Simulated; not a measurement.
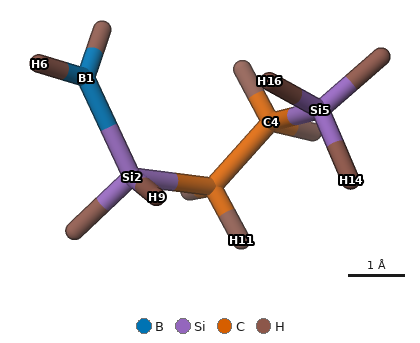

The starting structure (stick view, seen at a tilt; atoms are numbered from 1 in the order of the input).

**Molecular dynamics of C$_{2}$H$_{11}$BSi$_{2}$ (part 1 of 4)**

- system: C$_{2}$H$_{11}$BSi$_{2}$, SMILES B[SiH2]CC[SiH3]
- method: RKS PBE-D4/STO-3G

It belongs to a series of runs on one base structure; here: dynamics from the start. Figures and captions count atoms from 1; the log counts them from 0 in places.

What the program printed:
```
Engine: dft, aarch64-unknown-linux-gnu
Functional definition: PBE
  parameter kappa = 0.804
  parameter beta = 0.06672455060314922
  exchange = pbe_x(kappa = kappa, mu = beta*pi^2/3)
  correlation = pbe_c(beta = beta)
these checks for a lower state are left out or cut short: stability, starts, cluster_reference, orbital_swaps, neighbouring_geometries, increment
609 factors; integrals over basis functions are off by at most 1.5e-5 eV
mean field evaluation 1: about -18452.7371 eV, gradient 2.3e1 eV
mean field evaluation 2: about -18452.8641 eV, gradient 2.1e1 eV
mean field evaluation 4: about -18454.3632 eV, gradient 7.0e-1 eV
mean field evaluation 8: about -18454.2331 eV, gradient 1.8e-2 eV
mean field -18454.23309748 eV, -678.1805576040 hartree, gradient 3.6e-6 eV, S^2 0.000000; 0 other end points of the search recorded, 0 dependent functions left out
the calculation of the forces begins
reference -18454.23312442 eV, -678.1805585941 hartree; 28, 28 occupied and 16, 16 virtual orbitals, 609 factors
md step     0: t =     0.00 fs  T =   300.0 K  F+E_penalty+E_count = -18454.61266832 eV  E_kin = 0.542892 eV  conserved = -18454.06977632 eV  (13 SCF iters)
these checks for a lower state are left out or cut short: stability, starts, cluster_reference, orbital_swaps, neighbouring_geometries, increment
609 factors; integrals over basis functions are off by at most 1.5e-5 eV
mean field evaluation 16: about -18454.3624 eV, gradient 2.6e-1 eV
mean field -18454.23114347 eV, -678.1804857953 hartree, gradient 2.0e-6 eV, S^2 0.000000; 0 other end points of the search recorded, 0 dependent functions left out
the calculation of the forces begins
reference -18454.23117041 eV, -678.1804867854 hartree; 28, 28 occupied and 16, 16 virtual orbitals, 609 factors
md step     1: t =     0.25 fs  T =   299.0 K  F+E_penalty+E_count = -18454.61084486 eV  E_kin = 0.541072 eV  conserved = -18454.06977322 eV  (11 SCF iters)
[... from here on the SCF iterations and repeated set-up lines of each step are left out, up to the last step ...]
md step     2: t =     0.50 fs  T =   296.0 K  F+E_penalty+E_count = -18454.60539180 eV  E_kin = 0.535616 eV  conserved = -18454.06977581 eV  (11 SCF iters)
md step     3: t =     0.75 fs  T =   291.0 K  F+E_penalty+E_count = -18454.59646653 eV  E_kin = 0.526689 eV  conserved = -18454.06977760 eV  (11 SCF iters)
md step     4: t =     1.00 fs  T =   284.3 K  F+E_penalty+E_count = -18454.58432767 eV  E_kin = 0.514552 eV  conserved = -18454.06977604 eV  (11 SCF iters)
md step     5: t =     1.25 fs  T =   276.1 K  F+E_penalty+E_count = -18454.56932808 eV  E_kin = 0.499552 eV  conserved = -18454.06977602 eV  (11 SCF iters)
md step     6: t =     1.50 fs  T =   266.4 K  F+E_penalty+E_count = -18454.55190024 eV  E_kin = 0.482123 eV  conserved = -18454.06977766 eV  (11 SCF iters)
md step     7: t =     1.75 fs  T =   255.7 K  F+E_penalty+E_count = -18454.53254343 eV  E_kin = 0.462767 eV  conserved = -18454.06977642 eV  (11 SCF iters)
md step     8: t =     2.00 fs  T =   244.3 K  F+E_penalty+E_count = -18454.51180527 eV  E_kin = 0.442029 eV  conserved = -18454.06977648 eV  (11 SCF iters)
md step     9: t =     2.25 fs  T =   232.4 K  F+E_penalty+E_count = -18454.49026165 eV  E_kin = 0.420484 eV  conserved = -18454.06977790 eV  (11 SCF iters)
md step    10: t =     2.50 fs  T =   220.3 K  F+E_penalty+E_count = -18454.46849721 eV  E_kin = 0.398721 eV  conserved = -18454.06977660 eV  (11 SCF iters)
md step    11: t =     2.75 fs  T =   208.5 K  F+E_penalty+E_count = -18454.44708515 eV  E_kin = 0.377309 eV  conserved = -18454.06977625 eV  (11 SCF iters)
md step    12: t =     3.00 fs  T =   197.2 K  F+E_penalty+E_count = -18454.42656612 eV  E_kin = 0.356788 eV  conserved = -18454.06977768 eV  (11 SCF iters)
md step    13: t =     3.25 fs  T =   186.6 K  F+E_penalty+E_count = -18454.40742756 eV  E_kin = 0.337651 eV  conserved = -18454.06977692 eV  (11 SCF iters)
md step    14: t =     3.50 fs  T =   177.0 K  F+E_penalty+E_count = -18454.39009105 eV  E_kin = 0.320314 eV  conserved = -18454.06977684 eV  (11 SCF iters)
md step    15: t =     3.75 fs  T =   168.6 K  F+E_penalty+E_count = -18454.37489618 eV  E_kin = 0.305119 eV  conserved = -18454.06977737 eV  (11 SCF iters)
md step    16: t =     4.00 fs  T =   161.5 K  F+E_penalty+E_count = -18454.36209079 eV  E_kin = 0.292314 eV  conserved = -18454.06977711 eV  (11 SCF iters)
md step    17: t =     4.25 fs  T =   155.9 K  F+E_penalty+E_count = -18454.35182602 eV  E_kin = 0.282049 eV  conserved = -18454.06977710 eV  (11 SCF iters)
md step    18: t =     4.50 fs  T =   151.6 K  F+E_penalty+E_count = -18454.34415434 eV  E_kin = 0.274377 eV  conserved = -18454.06977709 eV  (11 SCF iters)
md step    19: t =     4.75 fs  T =   148.8 K  F+E_penalty+E_count = -18454.33903137 eV  E_kin = 0.269254 eV  conserved = -18454.06977724 eV  (11 SCF iters)
md step    20: t =     5.00 fs  T =   147.3 K  F+E_penalty+E_count = -18454.33632330 eV  E_kin = 0.266546 eV  conserved = -18454.06977729 eV  (11 SCF iters)
md step    21: t =     5.25 fs  T =   147.0 K  F+E_penalty+E_count = -18454.33581632 eV  E_kin = 0.266040 eV  conserved = -18454.06977673 eV  (11 SCF iters)
md step    22: t =     5.50 fs  T =   147.8 K  F+E_penalty+E_count = -18454.33722858 eV  E_kin = 0.267451 eV  conserved = -18454.06977723 eV  (11 SCF iters)
md step    23: t =     5.75 fs  T =   149.4 K  F+E_penalty+E_count = -18454.34022564 eV  E_kin = 0.270448 eV  conserved = -18454.06977736 eV  (11 SCF iters)
md step    24: t =     6.00 fs  T =   151.8 K  F+E_penalty+E_count = -18454.34443592 eV  E_kin = 0.274660 eV  conserved = -18454.06977635 eV  (11 SCF iters)
md step    25: t =     6.25 fs  T =   154.6 K  F+E_penalty+E_count = -18454.34946630 eV  E_kin = 0.279689 eV  conserved = -18454.06977693 eV  (11 SCF iters)
md step    26: t =     6.50 fs  T =   157.6 K  F+E_penalty+E_count = -18454.35491995 eV  E_kin = 0.285143 eV  conserved = -18454.06977711 eV  (11 SCF iters)
md step    27: t =     6.75 fs  T =   160.6 K  F+E_penalty+E_count = -18454.36040979 eV  E_kin = 0.290634 eV  conserved = -18454.06977598 eV  (11 SCF iters)
md step    28: t =     7.00 fs  T =   163.5 K  F+E_penalty+E_count = -18454.36557235 eV  E_kin = 0.295795 eV  conserved = -18454.06977704 eV  (11 SCF iters)
md step    29: t =     7.25 fs  T =   165.9 K  F+E_penalty+E_count = -18454.37008166 eV  E_kin = 0.300304 eV  conserved = -18454.06977762 eV  (11 SCF iters)
md step    30: t =     7.50 fs  T =   167.9 K  F+E_penalty+E_count = -18454.37365661 eV  E_kin = 0.303881 eV  conserved = -18454.06977607 eV  (11 SCF iters)
md step    31: t =     7.75 fs  T =   169.3 K  F+E_penalty+E_count = -18454.37607051 eV  E_kin = 0.306293 eV  conserved = -18454.06977704 eV  (11 SCF iters)
md step    32: t =     8.00 fs  T =   169.9 K  F+E_penalty+E_count = -18454.37715660 eV  E_kin = 0.307379 eV  conserved = -18454.06977730 eV  (11 SCF iters)
md step    33: t =     8.25 fs  T =   169.7 K  F+E_penalty+E_count = -18454.37680913 eV  E_kin = 0.307034 eV  conserved = -18454.06977560 eV  (11 SCF iters)
md step    34: t =     8.50 fs  T =   168.7 K  F+E_penalty+E_count = -18454.37498554 eV  E_kin = 0.305209 eV  conserved = -18454.06977696 eV  (11 SCF iters)
md step    35: t =     8.75 fs  T =   166.8 K  F+E_penalty+E_count = -18454.37170413 eV  E_kin = 0.301927 eV  conserved = -18454.06977723 eV  (11 SCF iters)
md step    36: t =     9.00 fs  T =   164.3 K  F+E_penalty+E_count = -18454.36704073 eV  E_kin = 0.297265 eV  conserved = -18454.06977568 eV  (11 SCF iters)
md step    37: t =     9.25 fs  T =   161.0 K  F+E_penalty+E_count = -18454.36112346 eV  E_kin = 0.291347 eV  conserved = -18454.06977691 eV  (11 SCF iters)
md step    38: t =     9.50 fs  T =   157.1 K  F+E_penalty+E_count = -18454.35412623 eV  E_kin = 0.284349 eV  conserved = -18454.06977722 eV  (11 SCF iters)
md step    39: t =     9.75 fs  T =   152.8 K  F+E_penalty+E_count = -18454.34626043 eV  E_kin = 0.276485 eV  conserved = -18454.06977584 eV  (11 SCF iters)
md step    40: t =    10.00 fs  T =   148.1 K  F+E_penalty+E_count = -18454.33776747 eV  E_kin = 0.267990 eV  conserved = -18454.06977698 eV  (11 SCF iters)
md step    41: t =    10.25 fs  T =   143.2 K  F+E_penalty+E_count = -18454.32890935 eV  E_kin = 0.259132 eV  conserved = -18454.06977720 eV  (11 SCF iters)
md step    42: t =    10.50 fs  T =   138.3 K  F+E_penalty+E_count = -18454.31996004 eV  E_kin = 0.250184 eV  conserved = -18454.06977608 eV  (11 SCF iters)
md step    43: t =    10.75 fs  T =   133.4 K  F+E_penalty+E_count = -18454.31119740 eV  E_kin = 0.241421 eV  conserved = -18454.06977677 eV  (11 SCF iters)
md step    44: t =    11.00 fs  T =   128.8 K  F+E_penalty+E_count = -18454.30289495 eV  E_kin = 0.233118 eV  conserved = -18454.06977692 eV  (11 SCF iters)
md step    45: t =    11.25 fs  T =   124.6 K  F+E_penalty+E_count = -18454.29531353 eV  E_kin = 0.225537 eV  conserved = -18454.06977619 eV  (11 SCF iters)
md step    46: t =    11.50 fs  T =   121.0 K  F+E_penalty+E_count = -18454.28869548 eV  E_kin = 0.218919 eV  conserved = -18454.06977674 eV  (11 SCF iters)
md step    47: t =    11.75 fs  T =   118.0 K  F+E_penalty+E_count = -18454.28325688 eV  E_kin = 0.213480 eV  conserved = -18454.06977648 eV  (11 SCF iters)
md step    48: t =    12.00 fs  T =   115.7 K  F+E_penalty+E_count = -18454.27918334 eV  E_kin = 0.209407 eV  conserved = -18454.06977614 eV  (11 SCF iters)
md step    49: t =    12.25 fs  T =   114.3 K  F+E_penalty+E_count = -18454.27662303 eV  E_kin = 0.206847 eV  conserved = -18454.06977633 eV  (11 SCF iters)
md step    50: t =    12.50 fs  T =   113.8 K  F+E_penalty+E_count = -18454.27568260 eV  E_kin = 0.205906 eV  conserved = -18454.06977635 eV  (11 SCF iters)
md step    51: t =    12.75 fs  T =   114.2 K  F+E_penalty+E_count = -18454.27642313 eV  E_kin = 0.206647 eV  conserved = -18454.06977643 eV  (11 SCF iters)
md step    52: t =    13.00 fs  T =   115.5 K  F+E_penalty+E_count = -18454.27885762 eV  E_kin = 0.209081 eV  conserved = -18454.06977632 eV  (11 SCF iters)
md step    53: t =    13.25 fs  T =   117.8 K  F+E_penalty+E_count = -18454.28294803 eV  E_kin = 0.213172 eV  conserved = -18454.06977627 eV  (11 SCF iters)
md step    54: t =    13.50 fs  T =   120.9 K  F+E_penalty+E_count = -18454.28860564 eV  E_kin = 0.218829 eV  conserved = -18454.06977676 eV  (11 SCF iters)
md step    55: t =    13.75 fs  T =   124.8 K  F+E_penalty+E_count = -18454.29569244 eV  E_kin = 0.225916 eV  conserved = -18454.06977621 eV  (11 SCF iters)
md step    56: t =    14.00 fs  T =   129.4 K  F+E_penalty+E_count = -18454.30402363 eV  E_kin = 0.234248 eV  conserved = -18454.06977613 eV  (11 SCF iters)
md step    57: t =    14.25 fs  T =   134.6 K  F+E_penalty+E_count = -18454.31337307 eV  E_kin = 0.243596 eV  conserved = -18454.06977699 eV  (11 SCF iters)
md step    58: t =    14.50 fs  T =   140.2 K  F+E_penalty+E_count = -18454.32348067 eV  E_kin = 0.253705 eV  conserved = -18454.06977614 eV  (11 SCF iters)
md step    59: t =    14.75 fs  T =   146.0 K  F+E_penalty+E_count = -18454.33406078 eV  E_kin = 0.264285 eV  conserved = -18454.06977600 eV  (11 SCF iters)
md step    60: t =    15.00 fs  T =   152.0 K  F+E_penalty+E_count = -18454.34481292 eV  E_kin = 0.275035 eV  conserved = -18454.06977744 eV  (11 SCF iters)
md step    61: t =    15.25 fs  T =   157.9 K  F+E_penalty+E_count = -18454.35543178 eV  E_kin = 0.285655 eV  conserved = -18454.06977638 eV  (11 SCF iters)
md step    62: t =    15.50 fs  T =   163.5 K  F+E_penalty+E_count = -18454.36562049 eV  E_kin = 0.295844 eV  conserved = -18454.06977629 eV  (11 SCF iters)
md step    63: t =    15.75 fs  T =   168.7 K  F+E_penalty+E_count = -18454.37510042 eV  E_kin = 0.305323 eV  conserved = -18454.06977754 eV  (11 SCF iters)
md step    64: t =    16.00 fs  T =   173.4 K  F+E_penalty+E_count = -18454.38362235 eV  E_kin = 0.313846 eV  conserved = -18454.06977637 eV  (11 SCF iters)
md step    65: t =    16.25 fs  T =   177.5 K  F+E_penalty+E_count = -18454.39097484 eV  E_kin = 0.321199 eV  conserved = -18454.06977622 eV  (11 SCF iters)
md step    66: t =    16.50 fs  T =   180.8 K  F+E_penalty+E_count = -18454.39699139 eV  E_kin = 0.327214 eV  conserved = -18454.06977751 eV  (11 SCF iters)
md step    67: t =    16.75 fs  T =   183.3 K  F+E_penalty+E_count = -18454.40155530 eV  E_kin = 0.331779 eV  conserved = -18454.06977659 eV  (11 SCF iters)
md step    68: t =    17.00 fs  T =   185.0 K  F+E_penalty+E_count = -18454.40460084 eV  E_kin = 0.334824 eV  conserved = -18454.06977644 eV  (11 SCF iters)
md step    69: t =    17.25 fs  T =   185.9 K  F+E_penalty+E_count = -18454.40611415 eV  E_kin = 0.336337 eV  conserved = -18454.06977727 eV  (11 SCF iters)
md step    70: t =    17.50 fs  T =   185.9 K  F+E_penalty+E_count = -18454.40613131 eV  E_kin = 0.336355 eV  conserved = -18454.06977634 eV  (11 SCF iters)
md step    71: t =    17.75 fs  T =   185.1 K  F+E_penalty+E_count = -18454.40473118 eV  E_kin = 0.334955 eV  conserved = -18454.06977630 eV  (11 SCF iters)
md step    72: t =    18.00 fs  T =   183.6 K  F+E_penalty+E_count = -18454.40203158 eV  E_kin = 0.332254 eV  conserved = -18454.06977739 eV  (11 SCF iters)
md step    73: t =    18.25 fs  T =   181.5 K  F+E_penalty+E_count = -18454.39818107 eV  E_kin = 0.328405 eV  conserved = -18454.06977649 eV  (11 SCF iters)
md step    74: t =    18.50 fs  T =   178.8 K  F+E_penalty+E_count = -18454.39335162 eV  E_kin = 0.323575 eV  conserved = -18454.06977645 eV  (11 SCF iters)
md step    75: t =    18.75 fs  T =   175.7 K  F+E_penalty+E_count = -18454.38773050 eV  E_kin = 0.317953 eV  conserved = -18454.06977727 eV  (11 SCF iters)
md step    76: t =    19.00 fs  T =   172.3 K  F+E_penalty+E_count = -18454.38151296 eV  E_kin = 0.311736 eV  conserved = -18454.06977666 eV  (11 SCF iters)
md step    77: t =    19.25 fs  T =   168.6 K  F+E_penalty+E_count = -18454.37489592 eV  E_kin = 0.305119 eV  conserved = -18454.06977674 eV  (11 SCF iters)
md step    78: t =    19.50 fs  T =   164.8 K  F+E_penalty+E_count = -18454.36807232 eV  E_kin = 0.298295 eV  conserved = -18454.06977728 eV  (11 SCF iters)
md step    79: t =    19.75 fs  T =   161.1 K  F+E_penalty+E_count = -18454.36122694 eV  E_kin = 0.291450 eV  conserved = -18454.06977691 eV  (11 SCF iters)
md step    80: t =    20.00 fs  T =   157.4 K  F+E_penalty+E_count = -18454.35453378 eV  E_kin = 0.284757 eV  conserved = -18454.06977686 eV  (11 SCF iters)
md step    81: t =    20.25 fs  T =   153.8 K  F+E_penalty+E_count = -18454.34815373 eV  E_kin = 0.278377 eV  conserved = -18454.06977672 eV  (11 SCF iters)
md step    82: t =    20.50 fs  T =   150.6 K  F+E_penalty+E_count = -18454.34223459 eV  E_kin = 0.272458 eV  conserved = -18454.06977664 eV  (11 SCF iters)
md step    83: t =    20.75 fs  T =   147.6 K  F+E_penalty+E_count = -18454.33690948 eV  E_kin = 0.267133 eV  conserved = -18454.06977666 eV  (11 SCF iters)
md step    84: t =    21.00 fs  T =   145.1 K  F+E_penalty+E_count = -18454.33229808 eV  E_kin = 0.262522 eV  conserved = -18454.06977654 eV  (11 SCF iters)
md step    85: t =    21.25 fs  T =   143.0 K  F+E_penalty+E_count = -18454.32850598 eV  E_kin = 0.258729 eV  conserved = -18454.06977650 eV  (11 SCF iters)
md step    86: t =    21.50 fs  T =   141.4 K  F+E_penalty+E_count = -18454.32562626 eV  E_kin = 0.255850 eV  conserved = -18454.06977652 eV  (11 SCF iters)
md step    87: t =    21.75 fs  T =   140.3 K  F+E_penalty+E_count = -18454.32373736 eV  E_kin = 0.253961 eV  conserved = -18454.06977615 eV  (11 SCF iters)
md step    88: t =    22.00 fs  T =   139.9 K  F+E_penalty+E_count = -18454.32290299 eV  E_kin = 0.253126 eV  conserved = -18454.06977660 eV  (11 SCF iters)
md step    89: t =    22.25 fs  T =   140.0 K  F+E_penalty+E_count = -18454.32317097 eV  E_kin = 0.253394 eV  conserved = -18454.06977671 eV  (11 SCF iters)
md step    90: t =    22.50 fs  T =   140.8 K  F+E_penalty+E_count = -18454.32457077 eV  E_kin = 0.254794 eV  conserved = -18454.06977629 eV  (11 SCF iters)
md step    91: t =    22.75 fs  T =   142.2 K  F+E_penalty+E_count = -18454.32711073 eV  E_kin = 0.257334 eV  conserved = -18454.06977692 eV  (11 SCF iters)
md step    92: t =    23.00 fs  T =   144.2 K  F+E_penalty+E_count = -18454.33077634 eV  E_kin = 0.260999 eV  conserved = -18454.06977695 eV  (11 SCF iters)
md step    93: t =    23.25 fs  T =   146.9 K  F+E_penalty+E_count = -18454.33552677 eV  E_kin = 0.265750 eV  conserved = -18454.06977628 eV  (11 SCF iters)
md step    94: t =    23.50 fs  T =   150.0 K  F+E_penalty+E_count = -18454.34129226 eV  E_kin = 0.271515 eV  conserved = -18454.06977712 eV  (11 SCF iters)
md step    95: t =    23.75 fs  T =   153.7 K  F+E_penalty+E_count = -18454.34797269 eV  E_kin = 0.278196 eV  conserved = -18454.06977714 eV  (11 SCF iters)
md step    96: t =    24.00 fs  T =   157.9 K  F+E_penalty+E_count = -18454.35543659 eV  E_kin = 0.285660 eV  conserved = -18454.06977622 eV  (11 SCF iters)
md step    97: t =    24.25 fs  T =   162.3 K  F+E_penalty+E_count = -18454.36352155 eV  E_kin = 0.293745 eV  conserved = -18454.06977699 eV  (11 SCF iters)
md step    98: t =    24.50 fs  T =   167.0 K  F+E_penalty+E_count = -18454.37203571 eV  E_kin = 0.302259 eV  conserved = -18454.06977700 eV  (11 SCF iters)
md step    99: t =    24.75 fs  T =   171.8 K  F+E_penalty+E_count = -18454.38076115 eV  E_kin = 0.310985 eV  conserved = -18454.06977613 eV  (11 SCF iters)
md step   100: t =    25.00 fs  T =   176.7 K  F+E_penalty+E_count = -18454.38945924 eV  E_kin = 0.319682 eV  conserved = -18454.06977726 eV  (11 SCF iters)
md step   101: t =    25.25 fs  T =   181.3 K  F+E_penalty+E_count = -18454.39787550 eV  E_kin = 0.328098 eV  conserved = -18454.06977724 eV  (11 SCF iters)
md step   102: t =    25.50 fs  T =   185.7 K  F+E_penalty+E_count = -18454.40574919 eV  E_kin = 0.335973 eV  conserved = -18454.06977645 eV  (11 SCF iters)
md step   103: t =    25.75 fs  T =   189.6 K  F+E_penalty+E_count = -18454.41282058 eV  E_kin = 0.343043 eV  conserved = -18454.06977715 eV  (11 SCF iters)
md step   104: t =    26.00 fs  T =   192.9 K  F+E_penalty+E_count = -18454.41884037 eV  E_kin = 0.349063 eV  conserved = -18454.06977719 eV  (11 SCF iters)
md step   105: t =    26.25 fs  T =   195.5 K  F+E_penalty+E_count = -18454.42357866 eV  E_kin = 0.353802 eV  conserved = -18454.06977651 eV  (11 SCF iters)
md step   106: t =    26.50 fs  T =   197.3 K  F+E_penalty+E_count = -18454.42683438 eV  E_kin = 0.357057 eV  conserved = -18454.06977713 eV  (12 SCF iters)
```

Time and hardware: the PBE-D4/STO-3G dynamics run behind this (16 atoms in its input) took 5.5 min of wall time on one thread of Arm Neoverse V2, with a peak memory of 0.089 GiB. Launch command: `dft run input.yaml --threads 1 --pin off --max-ram 2048MiB --backend cpu --events-out ev --progress --plain --runs-dir out`. The host was shared with other jobs. The program was a development build.
